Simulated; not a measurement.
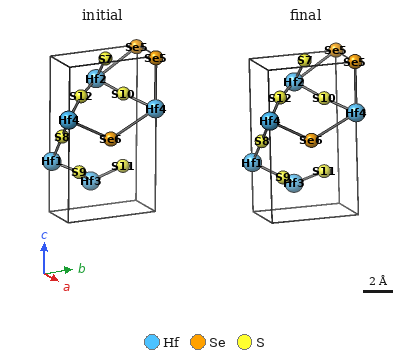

The structure of a crystal of Hf2SeS3 (a generated structure, set up in P1) (coarse preliminary run) before (left) and after (right) a relaxation, at one scale.

A ball-and-stick model of the cell of the calculation, seen slightly off an axis.

These are results of DFT PBE, scalar-relativistic, plane waves, PAW, not measurements. (plane-wave cutoff 420 eV; k-point mesh 6 × 4 × 2; occupations gaussian; smearing width 0.2 eV; no spin polarisation; cell and atoms relaxed; force threshold 0.025 eV/Å; at most 60 steps)

> Describe what moved and what it gained.

The run was cut off at its time limit before the relaxation converged, so the last structure is only a point on the way. The energy falls by 233 meV per atom in 2 geometry steps. Largest force component: 4.6 eV/Å at the start, 0.85 eV/Å at the end. The pressure goes from 4.04 to 1.28 GPa. The largest move relative to the cell is that of S9, 0.32 Å along [−1 2 −3]. Largest moves by element: S 0.32 Å, Se 0.18 Å, Hf 0.15 Å. Cell: a 3.384 → 3.351 Å (−1.0 %), b 6.710 → 6.661 Å (−0.7 %), c 11.392 → 11.211 Å (−1.6 %), α 89.0° → 92.7°, β 88.8° → 89.9°. Volume −3.3 %. Near-neighbour distances that change, for instance: Hf3–S11 3.063 → 2.651 Å, Hf1–S9 2.170 → 2.460 Å, Hf3–Se5 3.828 → 3.538 Å, Hf1–S11 2.908 → 2.635 Å. Among the angles between lasting bonds that change: Hf1–S11–Hf3 117.4° → 101.6°, Hf1–S8–Hf4 163.8° → 176.1°, S8–Hf1–S11 91.6° → 80.1°. The space group stays P1 (No. 1).

Timing: the PBE cell relaxation behind this (12 atoms in its input) was stopped at its time limit after 4.4 min of wall time on one thread of AMD EPYC 7R43 (Zen 3), with a peak memory of 0.9 GiB. Launch command: `dft run input.yaml --threads 1 --pin off --max-ram 2560MiB --backend cpu --events-out ev --progress --plain --runs-dir out`. The host was shared with other jobs. The program was a development build.
